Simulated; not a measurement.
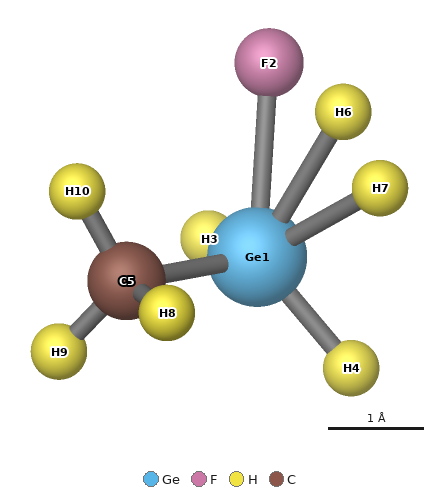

*The structure as given in the input (ball-and-stick view, seen at a tilt; atoms are numbered from 1 in the order of the input). Sticks mark near contacts.*

Bond lengths as drawn: C–Ge 1.94 Å, C–H 1.10 Å, F–Ge 2.07 Å and Ge–H 1.54 to 1.94 Å.

## Molecular dynamics of CH7FGe (part 1 of 5)

- system: CH7FGe
- method: UKS PBE0/def2-SVP

It belongs to a series of runs on one base structure; here: dynamics from the highest image of the converged band. Figures and captions count atoms from 1; the log counts them from 0 in places.

Log
```
Engine: dft, aarch64-unknown-linux-gnu
Functional definition: PBE0
  parameter a = 0.25
  parameter kappa = 0.804
  parameter beta = 0.06672455060314922
  exchange = (1 - a)*pbe_x(kappa = kappa, mu = beta*pi^2/3) + a*exact_x
  correlation = pbe_c(beta = beta)
1027 factors; integrals over basis functions are off by at most 3.4e-4 eV
mean field evaluation 1: about -60358.4960 eV, gradient 3.5e1 eV
mean field evaluation 2: about -60354.2320 eV, gradient 4.8e1 eV
mean field evaluation 4: about -60363.2838 eV, gradient 1.8e0 eV
mean field evaluation 8: about -60363.3061 eV, gradient 2.8e-2 eV
mean field -60363.30608203 eV, -2218.3105827961 hartree, gradient 5.4e-5 eV, S^2 0.000000; 0 other end points of the search recorded, 0 dependent functions left out
the calculation of the forces begins
reference -60363.30610799 eV, -2218.3105837504 hartree; 27, 27 occupied and 68, 68 virtual orbitals, 1027 factors
md step     0: t =     0.00 fs  T =   100.0 K  F+E_penalty+E_count = -60363.30608203 eV  E_kin = 0.103408 eV  conserved = -60363.20267403 eV  (26 SCF iters)
these checks for a lower state are left out or cut short: starts, cluster_reference, orbital_swaps, neighbouring_geometries, increment
1027 factors; integrals over basis functions are off by at most 3.3e-4 eV
mean field evaluation 16: about -60363.2938 eV, gradient 4.5e-1 eV
mean field -60363.30378236 eV, -2218.3104982848 hartree, gradient 1.9e-5 eV, S^2 0.000000; 0 other end points of the search recorded, 0 dependent functions left out
the calculation of the forces begins
reference -60363.30380833 eV, -2218.3104992394 hartree; 27, 27 occupied and 68, 68 virtual orbitals, 1027 factors
md step     1: t =     0.50 fs  T =    97.8 K  F+E_penalty+E_count = -60363.30378236 eV  E_kin = 0.101128 eV  conserved = -60363.20265393 eV  (26 SCF iters)
[... from here on the SCF iterations and repeated set-up lines of each step are left out, up to the last step ...]
md step     2: t =     1.00 fs  T =    92.0 K  F+E_penalty+E_count = -60363.29767821 eV  E_kin = 0.095086 eV  conserved = -60363.20259261 eV  (25 SCF iters)
md step     3: t =     1.50 fs  T =    83.4 K  F+E_penalty+E_count = -60363.28875353 eV  E_kin = 0.086250 eV  conserved = -60363.20250394 eV  (25 SCF iters)
md step     4: t =     2.00 fs  T =    73.5 K  F+E_penalty+E_count = -60363.27842190 eV  E_kin = 0.076015 eV  conserved = -60363.20240731 eV  (26 SCF iters)
md step     5: t =     2.50 fs  T =    63.7 K  F+E_penalty+E_count = -60363.26822159 eV  E_kin = 0.065899 eV  conserved = -60363.20232226 eV  (26 SCF iters)
md step     6: t =     3.00 fs  T =    55.4 K  F+E_penalty+E_count = -60363.25950673 eV  E_kin = 0.057243 eV  conserved = -60363.20226348 eV  (26 SCF iters)
md step     7: t =     3.50 fs  T =    49.3 K  F+E_penalty+E_count = -60363.25321516 eV  E_kin = 0.050978 eV  conserved = -60363.20223757 eV  (26 SCF iters)
md step     8: t =     4.00 fs  T =    46.0 K  F+E_penalty+E_count = -60363.24976466 eV  E_kin = 0.047522 eV  conserved = -60363.20224221 eV  (27 SCF iters)
md step     9: t =     4.50 fs  T =    45.3 K  F+E_penalty+E_count = -60363.24908813 eV  E_kin = 0.046820 eV  conserved = -60363.20226832 eV  (27 SCF iters)
md step    10: t =     5.00 fs  T =    46.9 K  F+E_penalty+E_count = -60363.25077581 eV  E_kin = 0.048472 eV  conserved = -60363.20230368 eV  (24 SCF iters)
md step    11: t =     5.50 fs  T =    50.2 K  F+E_penalty+E_count = -60363.25426902 eV  E_kin = 0.051932 eV  conserved = -60363.20233664 eV  (25 SCF iters)
md step    12: t =     6.00 fs  T =    54.8 K  F+E_penalty+E_count = -60363.25904496 eV  E_kin = 0.056686 eV  conserved = -60363.20235909 eV  (26 SCF iters)
md step    13: t =     6.50 fs  T =    60.3 K  F+E_penalty+E_count = -60363.26474526 eV  E_kin = 0.062377 eV  conserved = -60363.20236783 eV  (26 SCF iters)
md step    14: t =     7.00 fs  T =    66.6 K  F+E_penalty+E_count = -60363.27122620 eV  E_kin = 0.068861 eV  conserved = -60363.20236477 eV  (25 SCF iters)
md step    15: t =     7.50 fs  T =    73.7 K  F+E_penalty+E_count = -60363.27853455 eV  E_kin = 0.076181 eV  conserved = -60363.20235403 eV  (26 SCF iters)
md step    16: t =     8.00 fs  T =    81.7 K  F+E_penalty+E_count = -60363.28684301 eV  E_kin = 0.084503 eV  conserved = -60363.20234002 eV  (26 SCF iters)
md step    17: t =     8.50 fs  T =    91.0 K  F+E_penalty+E_count = -60363.29638432 eV  E_kin = 0.094060 eV  conserved = -60363.20232439 eV  (26 SCF iters)
md step    18: t =     9.00 fs  T =   101.7 K  F+E_penalty+E_count = -60363.30742203 eV  E_kin = 0.105116 eV  conserved = -60363.20230627 eV  (26 SCF iters)
md step    19: t =     9.50 fs  T =   114.1 K  F+E_penalty+E_count = -60363.32026343 eV  E_kin = 0.117980 eV  conserved = -60363.20228296 eV  (26 SCF iters)
md step    20: t =    10.00 fs  T =   128.7 K  F+E_penalty+E_count = -60363.33529373 eV  E_kin = 0.133037 eV  conserved = -60363.20225625 eV  (27 SCF iters)
md step    21: t =    10.50 fs  T =   145.8 K  F+E_penalty+E_count = -60363.35296939 eV  E_kin = 0.150738 eV  conserved = -60363.20223176 eV  (30 SCF iters)
md step    22: t =    11.00 fs  T =   165.9 K  F+E_penalty+E_count = -60363.37373367 eV  E_kin = 0.171511 eV  conserved = -60363.20222288 eV  (30 SCF iters)
md step    23: t =    11.50 fs  T =   189.1 K  F+E_penalty+E_count = -60363.39783114 eV  E_kin = 0.195585 eV  conserved = -60363.20224597 eV  (31 SCF iters)
md step    24: t =    12.00 fs  T =   215.4 K  F+E_penalty+E_count = -60363.42508847 eV  E_kin = 0.222779 eV  conserved = -60363.20230994 eV  (31 SCF iters)
md step    25: t =    12.50 fs  T =   244.1 K  F+E_penalty+E_count = -60363.45481511 eV  E_kin = 0.252413 eV  conserved = -60363.20240198 eV  (30 SCF iters)
md step    26: t =    13.00 fs  T =   274.2 K  F+E_penalty+E_count = -60363.48602569 eV  E_kin = 0.283547 eV  conserved = -60363.20247862 eV  (30 SCF iters)
md step    27: t =    13.50 fs  T =   305.2 K  F+E_penalty+E_count = -60363.51808518 eV  E_kin = 0.315605 eV  conserved = -60363.20248040 eV  (31 SCF iters)
md step    28: t =    14.00 fs  T =   337.6 K  F+E_penalty+E_count = -60363.55152657 eV  E_kin = 0.349148 eV  conserved = -60363.20237896 eV  (30 SCF iters)
md step    29: t =    14.50 fs  T =   373.4 K  F+E_penalty+E_count = -60363.58833362 eV  E_kin = 0.386101 eV  conserved = -60363.20223229 eV  (31 SCF iters)
md step    30: t =    15.00 fs  T =   414.6 K  F+E_penalty+E_count = -60363.63095604 eV  E_kin = 0.428781 eV  conserved = -60363.20217487 eV  (31 SCF iters)
md step    31: t =    15.50 fs  T =   462.3 K  F+E_penalty+E_count = -60363.68031016 eV  E_kin = 0.478005 eV  conserved = -60363.20230507 eV  (31 SCF iters)
md step    32: t =    16.00 fs  T =   514.3 K  F+E_penalty+E_count = -60363.73439950 eV  E_kin = 0.531827 eV  conserved = -60363.20257278 eV  (31 SCF iters)
md step    33: t =    16.50 fs  T =   567.0 K  F+E_penalty+E_count = -60363.78910987 eV  E_kin = 0.586301 eV  conserved = -60363.20280895 eV  (32 SCF iters)
md step    34: t =    17.00 fs  T =   616.9 K  F+E_penalty+E_count = -60363.84074801 eV  E_kin = 0.637880 eV  conserved = -60363.20286759 eV  (32 SCF iters)
md step    35: t =    17.50 fs  T =   663.0 K  F+E_penalty+E_count = -60363.88828085 eV  E_kin = 0.685555 eV  conserved = -60363.20272551 eV  (32 SCF iters)
md step    36: t =    18.00 fs  T =   707.2 K  F+E_penalty+E_count = -60363.93376916 eV  E_kin = 0.731300 eV  conserved = -60363.20246953 eV  (32 SCF iters)
md step    37: t =    18.50 fs  T =   753.2 K  F+E_penalty+E_count = -60363.98110254 eV  E_kin = 0.778877 eV  conserved = -60363.20222550 eV  (32 SCF iters)
md step    38: t =    19.00 fs  T =   804.5 K  F+E_penalty+E_count = -60364.03405464 eV  E_kin = 0.831954 eV  conserved = -60363.20210091 eV  (28 SCF iters)
md step    39: t =    19.50 fs  T =   863.0 K  F+E_penalty+E_count = -60364.09457968 eV  E_kin = 0.892425 eV  conserved = -60363.20215517 eV  (32 SCF iters)
md step    40: t =    20.00 fs  T =   927.9 K  F+E_penalty+E_count = -60364.16186045 eV  E_kin = 0.959473 eV  conserved = -60363.20238729 eV  (31 SCF iters)
md step    41: t =    20.50 fs  T =   995.7 K  F+E_penalty+E_count = -60364.23235581 eV  E_kin = 1.029632 eV  conserved = -60363.20272384 eV  (30 SCF iters)
md step    42: t =    21.00 fs  T =  1061.8 K  F+E_penalty+E_count = -60364.30102085 eV  E_kin = 1.098004 eV  conserved = -60363.20301653 eV  (30 SCF iters)
md step    43: t =    21.50 fs  T =  1122.3 K  F+E_penalty+E_count = -60364.36364626 eV  E_kin = 1.160558 eV  conserved = -60363.20308820 eV  (30 SCF iters)
md step    44: t =    22.00 fs  T =  1176.6 K  F+E_penalty+E_count = -60364.41950479 eV  E_kin = 1.216650 eV  conserved = -60363.20285492 eV  (30 SCF iters)
md step    45: t =    22.50 fs  T =  1228.1 K  F+E_penalty+E_count = -60364.47240166 eV  E_kin = 1.269932 eV  conserved = -60363.20246942 eV  (30 SCF iters)
md step    46: t =    23.00 fs  T =  1282.3 K  F+E_penalty+E_count = -60364.52821931 eV  E_kin = 1.325950 eV  conserved = -60363.20226943 eV  (30 SCF iters)
md step    47: t =    23.50 fs  T =  1341.7 K  F+E_penalty+E_count = -60364.58990561 eV  E_kin = 1.387434 eV  conserved = -60363.20247186 eV  (30 SCF iters)
md step    48: t =    24.00 fs  T =  1403.6 K  F+E_penalty+E_count = -60364.65437034 eV  E_kin = 1.451443 eV  conserved = -60363.20292760 eV  (30 SCF iters)
md step    49: t =    24.50 fs  T =  1461.5 K  F+E_penalty+E_count = -60364.71463520 eV  E_kin = 1.511346 eV  conserved = -60363.20328946 eV  (30 SCF iters)
md step    50: t =    25.00 fs  T =  1510.2 K  F+E_penalty+E_count = -60364.76497093 eV  E_kin = 1.561626 eV  conserved = -60363.20334488 eV  (30 SCF iters)
md step    51: t =    25.50 fs  T =  1548.3 K  F+E_penalty+E_count = -60364.80423619 eV  E_kin = 1.601106 eV  conserved = -60363.20313040 eV  (30 SCF iters)
md step    52: t =    26.00 fs  T =  1578.9 K  F+E_penalty+E_count = -60364.83552908 eV  E_kin = 1.632711 eV  conserved = -60363.20281834 eV  (30 SCF iters)
md step    53: t =    26.50 fs  T =  1606.3 K  F+E_penalty+E_count = -60364.86362083 eV  E_kin = 1.661040 eV  conserved = -60363.20258107 eV  (30 SCF iters)
md step    54: t =    27.00 fs  T =  1634.0 K  F+E_penalty+E_count = -60364.89223368 eV  E_kin = 1.689706 eV  conserved = -60363.20252746 eV  (30 SCF iters)
md step    55: t =    27.50 fs  T =  1662.9 K  F+E_penalty+E_count = -60364.92226876 eV  E_kin = 1.719581 eV  conserved = -60363.20268811 eV  (30 SCF iters)
md step    56: t =    28.00 fs  T =  1690.7 K  F+E_penalty+E_count = -60364.95131709 eV  E_kin = 1.748307 eV  conserved = -60363.20300966 eV  (30 SCF iters)
md step    57: t =    28.50 fs  T =  1712.8 K  F+E_penalty+E_count = -60364.97456431 eV  E_kin = 1.771214 eV  conserved = -60363.20335077 eV  (27 SCF iters)
md step    58: t =    29.00 fs  T =  1724.8 K  F+E_penalty+E_count = -60364.98706756 eV  E_kin = 1.783552 eV  conserved = -60363.20351589 eV  (30 SCF iters)
md step    59: t =    29.50 fs  T =  1724.6 K  F+E_penalty+E_count = -60364.98673451 eV  E_kin = 1.783360 eV  conserved = -60363.20337482 eV  (30 SCF iters)
md step    60: t =    30.00 fs  T =  1714.7 K  F+E_penalty+E_count = -60364.97611636 eV  E_kin = 1.773090 eV  conserved = -60363.20302636 eV  (30 SCF iters)
md step    61: t =    30.50 fs  T =  1700.0 K  F+E_penalty+E_count = -60364.96073529 eV  E_kin = 1.757941 eV  conserved = -60363.20279392 eV  (27 SCF iters)
md step    62: t =    31.00 fs  T =  1683.9 K  F+E_penalty+E_count = -60364.94423502 eV  E_kin = 1.741300 eV  conserved = -60363.20293502 eV  (27 SCF iters)
md step    63: t =    31.50 fs  T =  1664.6 K  F+E_penalty+E_count = -60364.92467811 eV  E_kin = 1.721336 eV  conserved = -60363.20334186 eV  (26 SCF iters)
md step    64: t =    32.00 fs  T =  1636.7 K  F+E_penalty+E_count = -60364.89610504 eV  E_kin = 1.692447 eV  conserved = -60363.20365822 eV  (27 SCF iters)
md step    65: t =    32.50 fs  T =  1595.7 K  F+E_penalty+E_count = -60364.85376062 eV  E_kin = 1.650120 eV  conserved = -60363.20364015 eV  (27 SCF iters)
md step    66: t =    33.00 fs  T =  1542.0 K  F+E_penalty+E_count = -60364.79786501 eV  E_kin = 1.594551 eV  conserved = -60363.20331401 eV  (26 SCF iters)
md step    67: t =    33.50 fs  T =  1480.1 K  F+E_penalty+E_count = -60364.73340756 eV  E_kin = 1.530536 eV  conserved = -60363.20287115 eV  (27 SCF iters)
md step    68: t =    34.00 fs  T =  1416.5 K  F+E_penalty+E_count = -60364.66731791 eV  E_kin = 1.464811 eV  conserved = -60363.20250727 eV  (27 SCF iters)
md step    69: t =    34.50 fs  T =  1356.8 K  F+E_penalty+E_count = -60364.60539554 eV  E_kin = 1.403054 eV  conserved = -60363.20234163 eV  (27 SCF iters)
md step    70: t =    35.00 fs  T =  1303.5 K  F+E_penalty+E_count = -60364.55036151 eV  E_kin = 1.347961 eV  conserved = -60363.20240083 eV  (27 SCF iters)
md step    71: t =    35.50 fs  T =  1256.0 K  F+E_penalty+E_count = -60364.50140327 eV  E_kin = 1.298781 eV  conserved = -60363.20262251 eV  (27 SCF iters)
md step    72: t =    36.00 fs  T =  1211.1 K  F+E_penalty+E_count = -60364.45521274 eV  E_kin = 1.252355 eV  conserved = -60363.20285728 eV  (27 SCF iters)
md step    73: t =    36.50 fs  T =  1165.7 K  F+E_penalty+E_count = -60364.40838578 eV  E_kin = 1.205478 eV  conserved = -60363.20290805 eV  (26 SCF iters)
md step    74: t =    37.00 fs  T =  1119.7 K  F+E_penalty+E_count = -60364.36047049 eV  E_kin = 1.157832 eV  conserved = -60363.20263834 eV  (27 SCF iters)
md step    75: t =    37.50 fs  T =  1077.1 K  F+E_penalty+E_count = -60364.31589232 eV  E_kin = 1.113760 eV  conserved = -60363.20213281 eV  (26 SCF iters)
md step    76: t =    38.00 fs  T =  1045.1 K  F+E_penalty+E_count = -60364.28247611 eV  E_kin = 1.080753 eV  conserved = -60363.20172266 eV  (23 SCF iters)
md step    77: t =    38.50 fs  T =  1029.6 K  F+E_penalty+E_count = -60364.26644947 eV  E_kin = 1.064731 eV  conserved = -60363.20171819 eV  (24 SCF iters)
md step    78: t =    39.00 fs  T =  1030.7 K  F+E_penalty+E_count = -60364.26792791 eV  E_kin = 1.065848 eV  conserved = -60363.20208006 eV  (27 SCF iters)
md step    79: t =    39.50 fs  T =  1043.4 K  F+E_penalty+E_count = -60364.28146267 eV  E_kin = 1.078989 eV  conserved = -60363.20247396 eV  (24 SCF iters)
md step    80: t =    40.00 fs  T =  1062.1 K  F+E_penalty+E_count = -60364.30091784 eV  E_kin = 1.098294 eV  conserved = -60363.20262364 eV  (23 SCF iters)
md step    81: t =    40.50 fs  T =  1084.2 K  F+E_penalty+E_count = -60364.32369949 eV  E_kin = 1.121192 eV  conserved = -60363.20250756 eV  (27 SCF iters)
md step    82: t =    41.00 fs  T =  1111.2 K  F+E_penalty+E_count = -60364.35129814 eV  E_kin = 1.149019 eV  conserved = -60363.20227906 eV  (26 SCF iters)
md step    83: t =    41.50 fs  T =  1145.9 K  F+E_penalty+E_count = -60364.38707647 eV  E_kin = 1.184966 eV  conserved = -60363.20211073 eV  (27 SCF iters)
md step    84: t =    42.00 fs  T =  1190.9 K  F+E_penalty+E_count = -60364.43356836 eV  E_kin = 1.231455 eV  conserved = -60363.20211315 eV  (27 SCF iters)
md step    85: t =    42.50 fs  T =  1245.9 K  F+E_penalty+E_count = -60364.49066225 eV  E_kin = 1.288344 eV  conserved = -60363.20231819 eV  (28 SCF iters)
md step    86: t =    43.00 fs  T =  1307.8 K  F+E_penalty+E_count = -60364.55505263 eV  E_kin = 1.352370 eV  conserved = -60363.20268232 eV  (27 SCF iters)
md step    87: t =    43.50 fs  T =  1371.2 K  F+E_penalty+E_count = -60364.62097938 eV  E_kin = 1.417897 eV  conserved = -60363.20308234 eV  (27 SCF iters)
md step    88: t =    44.00 fs  T =  1430.2 K  F+E_penalty+E_count = -60364.68223207 eV  E_kin = 1.478895 eV  conserved = -60363.20333727 eV  (27 SCF iters)
md step    89: t =    44.50 fs  T =  1481.2 K  F+E_penalty+E_count = -60364.73496812 eV  E_kin = 1.531671 eV  conserved = -60363.20329736 eV  (27 SCF iters)
md step    90: t =    45.00 fs  T =  1524.9 K  F+E_penalty+E_count = -60364.77985987 eV  E_kin = 1.576859 eV  conserved = -60363.20300095 eV  (27 SCF iters)
md step    91: t =    45.50 fs  T =  1565.2 K  F+E_penalty+E_count = -60364.82130884 eV  E_kin = 1.618575 eV  conserved = -60363.20273401 eV  (27 SCF iters)
md step    92: t =    46.00 fs  T =  1605.6 K  F+E_penalty+E_count = -60364.86310639 eV  E_kin = 1.660300 eV  conserved = -60363.20280599 eV  (26 SCF iters)
md step    93: t =    46.50 fs  T =  1644.7 K  F+E_penalty+E_count = -60364.90394751 eV  E_kin = 1.700738 eV  conserved = -60363.20320914 eV  (26 SCF iters)
md step    94: t =    47.00 fs  T =  1676.8 K  F+E_penalty+E_count = -60364.93756254 eV  E_kin = 1.733947 eV  conserved = -60363.20361600 eV  (27 SCF iters)
md step    95: t =    47.50 fs  T =  1696.0 K  F+E_penalty+E_count = -60364.95749639 eV  E_kin = 1.753773 eV  conserved = -60363.20372315 eV  (27 SCF iters)
md step    96: t =    48.00 fs  T =  1700.3 K  F+E_penalty+E_count = -60364.96171649 eV  E_kin = 1.758229 eV  conserved = -60363.20348766 eV  (27 SCF iters)
md step    97: t =    48.50 fs  T =  1692.7 K  F+E_penalty+E_count = -60364.95346603 eV  E_kin = 1.750393 eV  conserved = -60363.20307342 eV  (27 SCF iters)
md step    98: t =    49.00 fs  T =  1679.0 K  F+E_penalty+E_count = -60364.93890320 eV  E_kin = 1.736215 eV  conserved = -60363.20268790 eV  (27 SCF iters)
md step    99: t =    49.50 fs  T =  1664.7 K  F+E_penalty+E_count = -60364.92388988 eV  E_kin = 1.721412 eV  conserved = -60363.20247810 eV  (27 SCF iters)
md step   100: t =    50.00 fs  T =  1652.8 K  F+E_penalty+E_count = -60364.91160590 eV  E_kin = 1.709103 eV  conserved = -60363.20250273 eV  (27 SCF iters)
md step   101: t =    50.50 fs  T =  1642.9 K  F+E_penalty+E_count = -60364.90157324 eV  E_kin = 1.698843 eV  conserved = -60363.20273039 eV  (27 SCF iters)
md step   102: t =    51.00 fs  T =  1631.5 K  F+E_penalty+E_count = -60364.89018753 eV  E_kin = 1.687151 eV  conserved = -60363.20303692 eV  (27 SCF iters)
md step   103: t =    51.50 fs  T =  1614.5 K  F+E_penalty+E_count = -60364.87272575 eV  E_kin = 1.669495 eV  conserved = -60363.20323125 eV  (27 SCF iters)
md step   104: t =    52.00 fs  T =  1589.1 K  F+E_penalty+E_count = -60364.84636208 eV  E_kin = 1.643227 eV  conserved = -60363.20313541 eV  (27 SCF iters)
md step   105: t =    52.50 fs  T =  1557.0 K  F+E_penalty+E_count = -60364.81276261 eV  E_kin = 1.610014 eV  conserved = -60363.20274836 eV  (27 SCF iters)
md step   106: t =    53.00 fs  T =  1523.6 K  F+E_penalty+E_count = -60364.77788894 eV  E_kin = 1.575554 eV  conserved = -60363.20233503 eV  (27 SCF iters)
md step   107: t =    53.50 fs  T =  1494.7 K  F+E_penalty+E_count = -60364.74792247 eV  E_kin = 1.545680 eV  conserved = -60363.20224284 eV  (27 SCF iters)
md step   108: t =    54.00 fs  T =  1471.5 K  F+E_penalty+E_count = -60364.72419613 eV  E_kin = 1.521657 eV  conserved = -60363.20253955 eV  (26 SCF iters)
md step   109: t =    54.50 fs  T =  1449.9 K  F+E_penalty+E_count = -60364.70220872 eV  E_kin = 1.499268 eV  conserved = -60363.20294093 eV  (27 SCF iters)
md step   110: t =    55.00 fs  T =  1424.1 K  F+E_penalty+E_count = -60364.67573953 eV  E_kin = 1.472615 eV  conserved = -60363.20312488 eV  (27 SCF iters)
md step   111: t =    55.50 fs  T =  1391.3 K  F+E_penalty+E_count = -60364.64169593 eV  E_kin = 1.438694 eV  conserved = -60363.20300204 eV  (27 SCF iters)
md step   112: t =    56.00 fs  T =  1352.9 K  F+E_penalty+E_count = -60364.60166376 eV  E_kin = 1.398967 eV  conserved = -60363.20269706 eV  (27 SCF iters)
md step   113: t =    56.50 fs  T =  1313.0 K  F+E_penalty+E_count = -60364.56017477 eV  E_kin = 1.357783 eV  conserved = -60363.20239225 eV  (27 SCF iters)
md step   114: t =    57.00 fs  T =  1276.2 K  F+E_penalty+E_count = -60364.52190497 eV  E_kin = 1.319684 eV  conserved = -60363.20222120 eV  (25 SCF iters)
md step   115: t =    57.50 fs  T =  1244.8 K  F+E_penalty+E_count = -60364.48950772 eV  E_kin = 1.287267 eV  conserved = -60363.20224081 eV  (25 SCF iters)
md step   116: t =    58.00 fs  T =  1218.7 K  F+E_penalty+E_count = -60364.46266161 eV  E_kin = 1.260230 eV  conserved = -60363.20243196 eV  (25 SCF iters)
md step   117: t =    58.50 fs  T =  1195.0 K  F+E_penalty+E_count = -60364.43839760 eV  E_kin = 1.235700 eV  conserved = -60363.20269753 eV  (25 SCF iters)
md step   118: t =    59.00 fs  T =  1170.0 K  F+E_penalty+E_count = -60364.41270401 eV  E_kin = 1.209832 eV  conserved = -60363.20287161 eV  (25 SCF iters)
```

Timing: the PBE0/def2-SVP dynamics run behind this (10 atoms in its input) took 9.1 min on 4 threads of Arm Neoverse N1, with a peak memory of 0.27 GiB. Command: `dft run input.yaml --threads 4 --pin off --max-ram 5120MiB --backend cpu --events-out ev --progress --plain --runs-dir out`. The host was shared, and the program was a development build.
